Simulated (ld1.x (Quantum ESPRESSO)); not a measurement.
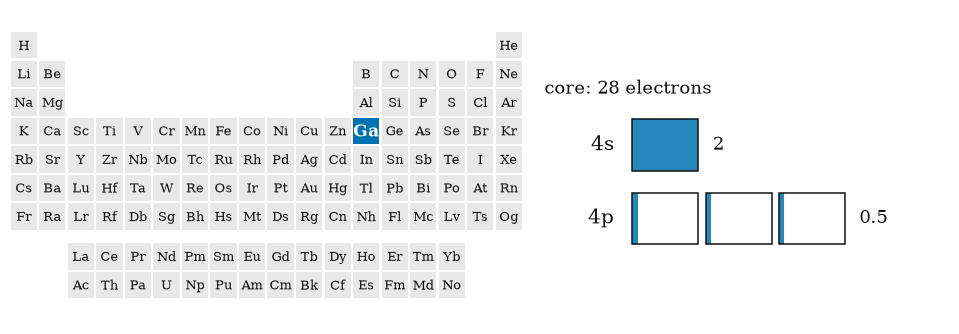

Left, the place of gallium in the periodic table; right, the valence shells of the reference configuration: a box for each of the 2l + 1 orbitals, shaded by the share of the shell that is filled, with the electron count at the right.

**Pseudopotential generation for Ga (part 1 of 2)**

Gallium (Ga, Z = 31), core [Ar] 3d10, reference valence 4s2 4p0.5 (an ion of charge +0.5), valence charge 3. Computed at this level: TM potential, PBEsol, scalar-relativistic, made with ld1.x (Quantum ESPRESSO) 7.5.

## The input
```
 &input
   title='Ga', zed=31., rel=1, dft='PBESOL', iswitch=3,
   config='[Ar] 3d10 4s2 4p0.5',
   nld=2, rlderiv=2.15, eminld=-3.0, emaxld=5.0, deld=0.02
 /
 &inputp
   pseudotype=2, tm=.true., lloc=-1, rcloc=1.35,
   nlcc=.true., new_core_ps=.true., rcore=1.05,
   file_pseudopw='Ga.UPF', file_wfcaegen='ae.wfc', file_wfcncgen='nc.wfc', file_beta='beta', file_chi='chi'
 /
2
4S  1  0   2.00   0.00  1.95  1.95  0.0
4P  2  1   0.50   0.00  1.80  1.80  0.0
 &test
   configts(1)='4s2 4p0.5'
 /
```

## Input of the test run
```
 &input
   title='Ga', zed=31., rel=1, dft='PBESOL', iswitch=2,
   config='[Ar] 3d10 4s2 4p0.5'
 /
 &test
   file_pseudo='Ga.UPF', nconf=8,
   configts(1)='4s2 4p0.5',
   configts(2)='4s2 4p1',
   configts(3)='4s2 4p0',
   configts(4)='4s1 4p0',
   configts(5)='4s1 4p2',
   configts(6)='4s0 4p3',
   configts(7)='4s1 4p1',
   configts(8)='4s2 4p1.3'
 /
```

Run as:
```bash
ld1.x < Ga.in > Ga.out
```

## The program's output
```
     Program LD1 v.7.5
     --------------------------- All-electron run ----------------------------

     Ga
     scalar relativistic calculation

     atomic number is 31.00
     dft =PBESOL   lsd =0 sic =0 latt =0  beta=0.20 tr2=1.0E-14
     Exchange-correlation= PBESOL
                           (   1   4  10   8   0   0   0)
     mesh =1205 r(mesh) = 101.09016 a.u. xmin = -7.00 dx = 0.01250
     1 Ry =  13.60569312 eV, c = 137.03599908

     n l     nl                  e(Ry)          e(Ha)          e(eV)
     1 0     1S 1( 2.00)      -751.5240      -375.7620    -10225.0049
     2 0     2S 1( 2.00)       -92.9802       -46.4901     -1265.0596
     2 1     2P 1( 6.00)       -81.0015       -40.5008     -1102.0821
     3 0     3S 1( 2.00)       -11.1446        -5.5723      -151.6305
     3 1     3P 1( 6.00)        -7.5363        -3.7682      -102.5367
     3 2     3D 1(10.00)        -1.6914        -0.8457       -23.0121
     4 0     4S 1( 2.00)        -0.9154        -0.4577       -12.4553
     4 1     4P 1( 0.50)        -0.4127        -0.2064        -5.6152

     final scf error:  5.2E-15 reached in  29 iterations

     Etot =   -3884.770904 Ry,   -1942.385452 Ha,  -52855.000767 eV

     Ekin =    3950.439866 Ry,    1975.219933 Ha,   53748.472512 eV
     Encl =   -9356.745411 Ry,   -4678.372705 Ha, -127305.006691 eV
     Eh   =    1669.295075 Ry,     834.647537 Ha,   22711.916521 eV
     Exc  =    -147.760433 Ry,     -73.880217 Ha,   -2010.383108 eV

     normalization and overlap integrals

     s(1S/1S) =  1.000000  <r> =   0.0486  <r2> =    0.0032  r(max) =   0.0319
     s(2S/2S) =  1.000000  <r> =   0.2180  <r2> =    0.0561  r(max) =   0.1833
     s(2P/2P) =  1.000000  <r> =   0.1908  <r2> =    0.0446  r(max) =   0.1464
     s(3S/3S) =  1.000000  <r> =   0.6524  <r2> =    0.4916  r(max) =   0.5647
     s(3P/3P) =  1.000000  <r> =   0.6796  <r2> =    0.5450  r(max) =   0.5647
     s(3D/3D) =  1.000000  <r> =   0.8097  <r2> =    0.8597  r(max) =   0.5305
     s(4S/4S) =  1.000000  <r> =   2.2766  <r2> =    5.9900  r(max) =   1.8748
     s(4P/4P) =  1.000000  <r> =   3.0662  <r2> =   11.1026  r(max) =   2.4073

     ------------------------ End of All-electron run ------------------------

     --------------------- Generating NC pseudopotential ---------------------

      Generating local potential from pseudized AE potential:
      Matching radius rcloc =   1.3500

      Local pseudo, rcloc= 1.338 Estimated cut-off energy=    13.63 Ry

      Computing core charge for nlcc:

       r > 1.05 : true rho core
      Core charge pseudized with two Bessel functions
      Integrated core pseudo-charge :  17.05

      Wfc   4S  rcut= 1.946  Using Troullier-Martins method

      Wfc   4P  rcut= 1.806  Using Troullier-Martins method

     ------------------- End of pseudopotential generation -------------------

     --------------------------- All-electron run ----------------------------

     Ga
     scalar relativistic calculation

     atomic number is 31.00
     dft =PBESOL   lsd =0 sic =0 latt =0  beta=0.20 tr2=1.0E-14
     Exchange-correlation= PBESOL
                           (   1   4  10   8   0   0   0)
     mesh =1205 r(mesh) = 101.09016 a.u. xmin = -7.00 dx = 0.01250
     1 Ry =  13.60569312 eV, c = 137.03599908

     n l     nl                  e(Ry)          e(Ha)          e(eV)
     1 0     1S 1( 2.00)      -751.5240      -375.7620    -10225.0049
     2 0     2S 1( 2.00)       -92.9802       -46.4901     -1265.0596
     2 1     2P 1( 6.00)       -81.0015       -40.5008     -1102.0821
     3 0     3S 1( 2.00)       -11.1446        -5.5723      -151.6305
     3 1     3P 1( 6.00)        -7.5363        -3.7682      -102.5367
     3 2     3D 1(10.00)        -1.6914        -0.8457       -23.0121
     4 0     4S 1( 2.00)        -0.9154        -0.4577       -12.4553
     4 1     4P 1( 0.50)        -0.4127        -0.2064        -5.6152

     final scf error:  5.2E-15 reached in  29 iterations

     Etot =   -3884.770904 Ry,   -1942.385452 Ha,  -52855.000767 eV

     Ekin =    3950.439866 Ry,    1975.219933 Ha,   53748.472512 eV
     Encl =   -9356.745411 Ry,   -4678.372705 Ha, -127305.006691 eV
     Eh   =    1669.295075 Ry,     834.647537 Ha,   22711.916521 eV
     Exc  =    -147.760433 Ry,     -73.880217 Ha,   -2010.383108 eV

     normalization and overlap integrals

     s(1S/1S) =  1.000000  <r> =   0.0486  <r2> =    0.0032  r(max) =   0.0319
     s(2S/2S) =  1.000000  <r> =   0.2180  <r2> =    0.0561  r(max) =   0.1833
     s(2P/2P) =  1.000000  <r> =   0.1908  <r2> =    0.0446  r(max) =   0.1464
     s(3S/3S) =  1.000000  <r> =   0.6524  <r2> =    0.4916  r(max) =   0.5647
     s(3P/3P) =  1.000000  <r> =   0.6796  <r2> =    0.5450  r(max) =   0.5647
     s(3D/3D) =  1.000000  <r> =   0.8097  <r2> =    0.8597  r(max) =   0.5305
     s(4S/4S) =  1.000000  <r> =   2.2766  <r2> =    5.9900  r(max) =   1.8748
     s(4P/4P) =  1.000000  <r> =   3.0662  <r2> =   11.1026  r(max) =   2.4073

     ------------------------ End of All-electron run ------------------------

     Computing logarithmic derivative in   2.13781
     Computing logarithmic derivative in   2.13781
     Computing the partial wave expansion
     R is outside the sphere for l=    0 j= 0.00
     R is outside the sphere for l=    1 j= 0.00

     ---------------------- Testing the pseudopotential ----------------------

     Ga
     scalar relativistic calculation

     atomic number is 31.00   valence charge is  3.00
     dft =PBESOL   lsd =0 sic =0 latt =0  beta=0.20 tr2=1.0E-14
     mesh =1205 r(mesh) = 101.09016 xmin = -7.00 dx = 0.01250

     n l     nl             e AE (Ry)        e PS (Ry)    De AE-PS (Ry)
     1 0     4S   1( 2.00)       -0.91545       -0.91545        0.00000
     2 1     4P   1( 0.50)       -0.41271       -0.41271       -0.00000

     eps = 6.4E-15  iter =  4

     Etot =   -3884.770904 Ry,   -1942.385452 Ha,  -52855.000767 eV
     Etotps =   -43.517150 Ry,     -21.758575 Ha,    -592.080994 eV

     Ekin =       1.286231 Ry,       0.643116 Ha,      17.500065 eV
     Encl =      -7.577729 Ry,      -3.788864 Ha,    -103.100249 eV
     Ehrt =       2.328034 Ry,       1.164017 Ha,      31.674514 eV
     Ecxc =     -40.966184 Ry,     -20.483092 Ha,    -557.373326 eV
     (Ecc =     -39.355817 Ry,     -19.677908 Ha,    -535.463164 eV)
     Epseu=       1.412497 Ry,       0.706249 Ha,      19.218002 eV

     ---------------------- End of pseudopotential test ----------------------
```

## Output of the test run (extracts)
```
     ---------------------- Testing the pseudopotential ----------------------

     Ga
     scalar relativistic calculation

     atomic number is 31.00   valence charge is  3.00
     dft =PBESOL   lsd =0 sic =0 latt =0  beta=0.20 tr2=1.0E-14
     mesh =1205 r(mesh) = 101.09016 xmin = -7.00 dx = 0.01250

     n l     nl             e AE (Ry)        e PS (Ry)    De AE-PS (Ry)
     1 0     4S   1( 2.00)       -0.91545       -0.91545        0.00000
     2 1     4P   1( 0.50)       -0.41271       -0.41271       -0.00000

     eps = 6.9E-15  iter =  4

     Etot =   -3884.770904 Ry,   -1942.385452 Ha,  -52855.000767 eV
     Etotps =   -43.517150 Ry,     -21.758575 Ha,    -592.080994 eV

     Ekin =       1.286231 Ry,       0.643116 Ha,      17.500065 eV
     Encl =      -7.577729 Ry,      -3.788864 Ha,    -103.100249 eV
     Ehrt =       2.328034 Ry,       1.164017 Ha,      31.674514 eV
     Ecxc =     -40.966184 Ry,     -20.483092 Ha,    -557.373326 eV
     (Ecc =     -39.355817 Ry,     -19.677908 Ha,    -535.463164 eV)
     Epseu=       1.412497 Ry,       0.706249 Ha,      19.218002 eV

     ---------------------- End of pseudopotential test ----------------------

     ---------------------- Testing the pseudopotential ----------------------

     Ga
     scalar relativistic calculation

     atomic number is 31.00   valence charge is  3.00
     dft =PBESOL   lsd =0 sic =0 latt =0  beta=0.20 tr2=1.0E-14
     mesh =1205 r(mesh) = 101.09016 xmin = -7.00 dx = 0.01250

     n l     nl             e AE (Ry)        e PS (Ry)    De AE-PS (Ry)
     1 0     4S   1( 2.00)       -0.65871       -0.65922        0.00050
     2 1     4P   1( 1.00)       -0.18894       -0.18904        0.00010

     eps = 1.3E-15  iter = 10

     Etot =   -3884.919876 Ry,   -1942.459938 Ha,  -52857.027641 eV
     Etotps =   -43.666176 Ry,     -21.833088 Ha,    -594.108596 eV
     dEtot_ae =      -0.148972 Ry
     dEtot_ps =      -0.149026 Ry,   Delta E=       0.000054 Ry

     Ekin =       1.492666 Ry,       0.746333 Ha,      20.308750 eV
     Encl =      -8.377090 Ry,      -4.188545 Ha,    -113.976122 eV
     Ehrt =       3.059274 Ry,       1.529637 Ha,      41.623545 eV
     Ecxc =     -41.119363 Ry,     -20.559682 Ha,    -559.457439 eV
     (Ecc =     -39.355817 Ry,     -19.677908 Ha,    -535.463164 eV)
     Epseu=       1.278338 Ry,       0.639169 Ha,      17.392670 eV

     ---------------------- End of pseudopotential test ----------------------

     ---------------------- Testing the pseudopotential ----------------------

     Ga
     scalar relativistic calculation

     atomic number is 31.00   valence charge is  3.00
     dft =PBESOL   lsd =0 sic =0 latt =0  beta=0.20 tr2=1.0E-14
     mesh =1205 r(mesh) = 101.09016 xmin = -7.00 dx = 0.01250

     n l     nl             e AE (Ry)        e PS (Ry)    De AE-PS (Ry)
     1 0     4S   1( 2.00)       -1.20258       -1.20102       -0.00156
     2 1     4P   1( 0.00)       -0.66527       -0.66451       -0.00075

     eps = 2.9E-15  iter = 10

     Etot =   -3884.502444 Ry,   -1942.251222 Ha,  -52851.348190 eV
     Etotps =   -43.248800 Ry,     -21.624400 Ha,    -588.429906 eV
     dEtot_ae =       0.268459 Ry
     dEtot_ps =       0.268350 Ry,   Delta E=       0.000109 Ry

     Ekin =       0.990192 Ry,       0.495096 Ha,      13.472246 eV
     Encl =      -6.707664 Ry,      -3.353832 Ha,     -91.262417 eV
     Ehrt =       1.638036 Ry,       0.819018 Ha,      22.286614 eV
     Ecxc =     -40.808494 Ry,     -20.404247 Ha,    -555.227846 eV
     (Ecc =     -39.355817 Ry,     -19.677908 Ha,    -535.463164 eV)
     Epseu=       1.639130 Ry,       0.819565 Ha,      22.301497 eV

     ---------------------- End of pseudopotential test ----------------------

     ---------------------- Testing the pseudopotential ----------------------

     Ga
     scalar relativistic calculation

     atomic number is 31.00   valence charge is  3.00
     dft =PBESOL   lsd =0 sic =0 latt =0  beta=0.20 tr2=1.0E-14
     mesh =1205 r(mesh) = 101.09016 xmin = -7.00 dx = 0.01250

     n l     nl             e AE (Ry)        e PS (Ry)    De AE-PS (Ry)
     1 0     4S   1( 1.00)       -1.91329       -2.22953        0.31624  !
     2 1     4P   1( 0.00)       -1.29739       -1.29739        0.00000

     eps = 5.2E-15  iter = 12

     Etot =   -3882.949002 Ry,   -1941.474501 Ha,  -52830.212540 eV
     Etotps =   -41.585350 Ry,     -20.792675 Ha,    -565.797504 eV
     dEtot_ae =       1.821901 Ry
     dEtot_ps =       1.931801 Ry,   Delta E=      -0.109900 Ry

     Ekin =      -2.229533 Ry,      -1.114766 Ha,     -30.334340 eV
     Encl =       0.000000 Ry,       0.000000 Ha,       0.000000 eV
     Ehrt =       0.000000 Ry,       0.000000 Ha,       0.000000 eV
     Ecxc =     -39.355817 Ry,     -19.677908 Ha,    -535.463164 eV
     (Ecc =     -39.355817 Ry,     -19.677908 Ha,    -535.463164 eV)

     ---------------------- End of pseudopotential test ----------------------

     ---------------------- Testing the pseudopotential ----------------------

     Ga
     scalar relativistic calculation

     atomic number is 31.00   valence charge is  3.00
     dft =PBESOL   lsd =0 sic =0 latt =0  beta=0.20 tr2=1.0E-14
     mesh =1205 r(mesh) = 101.09016 xmin = -7.00 dx = 0.01250

     n l     nl             e AE (Ry)        e PS (Ry)    De AE-PS (Ry)
     1 0     4S   1( 1.00)       -0.73917       -0.73915       -0.00002
     2 1     4P   1( 2.00)       -0.24653       -0.24601       -0.00052

     eps = 8.2E-15  iter = 11

     Etot =   -3884.438386 Ry,   -1942.219193 Ha,  -52850.476640 eV
     Etotps =   -43.184277 Ry,     -21.592139 Ha,    -587.552021 eV
     dEtot_ae =       0.332517 Ry
     dEtot_ps =       0.332873 Ry,   Delta E=      -0.000356 Ry

     Ekin =       1.621833 Ry,       0.810916 Ha,      22.066160 eV
     Encl =      -7.984047 Ry,      -3.992023 Ha,    -108.628492 eV
     Ehrt =       2.844654 Ry,       1.422327 Ha,      38.703492 eV
     Ecxc =     -41.015583 Ry,     -20.507791 Ha,    -558.045434 eV
     (Ecc =     -39.355817 Ry,     -19.677908 Ha,    -535.463164 eV)
     Epseu=       1.348866 Ry,       0.674433 Ha,      18.352253 eV

     ---------------------- End of pseudopotential test ----------------------
```

(Continued in part 2.) Outcome of the run: generated.

Timing: the run behind this took 1.6 s of wall time on one thread (processor not recorded).
